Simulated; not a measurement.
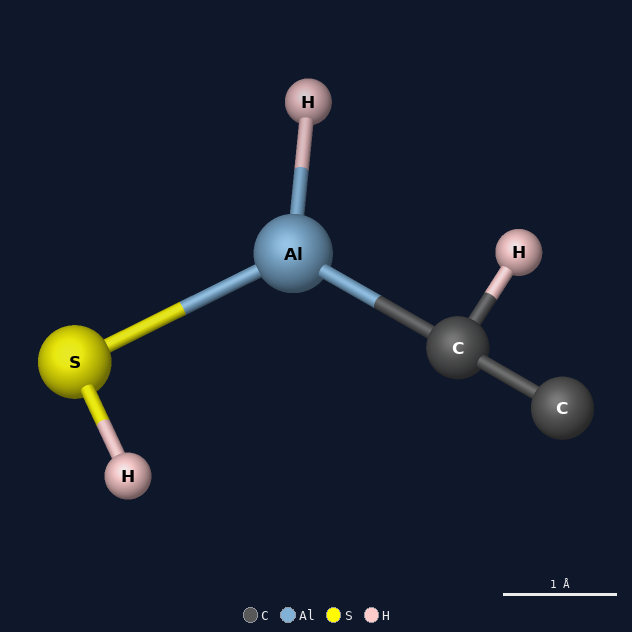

Starting geometry of the run.

Input:

```yaml
crystal:
  periodic: [false, false, false]
  atoms:
    - {symbol: C, position_ang: [-1.646771, -1.198171, -0.503086]}
    - {symbol: C, position_ang: [-0.786951, -0.539856, 0.037563]}
    - {symbol: Al, position_ang: [0.568053, 0.490803, 0.882488]}
    - {symbol: S, position_ang: [2.088558, 1.406822, -0.375185]}
    - {symbol: H, position_ang: [-1.173311, -0.641165, 1.019430]}
    - {symbol: H, position_ang: [0.635287, 0.705394, 2.438499]}
    - {symbol: H, position_ang: [1.547520, 0.914108, -1.503135]}
basis:
  gaussian: {orbitals: def2-SVP}
hamiltonian: {xc: pbe, dispersion: d4}
relax: {f_tol: 0.03, max_steps: 250}
```

It was started with:

```sh
dft run in.yaml --threads 2 --pin off --events-out ev --progress --plain --max-ram 4352MiB
```

What the program printed (its end):

```
888 factors; their error is unknown
mean field -19534.28730461 eV, -717.8718176288 hartree, gradient 1.0e-5 eV, S^2 0.000000; 1 other end points of the search recorded, 0 dependent functions left out
the calculation of the forces begins
reference -19534.28733847 eV, -717.8718188734 hartree; 22, 22 occupied and 57, 57 virtual orbitals, 888 factors
Total energy: -19534.43144124 eV, -717.8771145524 hartree
Atom 0 at    -1.585288    -1.132099    -0.517447 Å, force    -0.002649    -0.002377    -0.004192 eV/Å
Atom 1 at    -0.737602    -0.473081     0.195632 Å, force     0.001444     0.001541     0.000848 eV/Å
Atom 2 at     0.695417     0.592155     0.955598 Å, force    -0.004310    -0.002759     0.006402 eV/Å
Atom 3 at     2.144090     1.428406    -0.453541 Å, force     0.004118     0.002835    -0.001459 eV/Å
Atom 4 at    -1.625215    -1.009134     0.840757 Å, force    -0.001349    -0.000837     0.001629 eV/Å
Atom 5 at     0.819020     0.848661     2.513701 Å, force     0.002631     0.001769    -0.001689 eV/Å
Atom 6 at     1.521963     0.883028    -1.538126 Å, force     0.000114    -0.000171    -0.001539 eV/Å
Dipole moment:     0.190850     0.163476     0.295300 e Å
```

The run behind this (7 atoms in its input) took 17 s of wall time on 2 threads of Arm Neoverse V1. The host was shared, and the program was a development build.
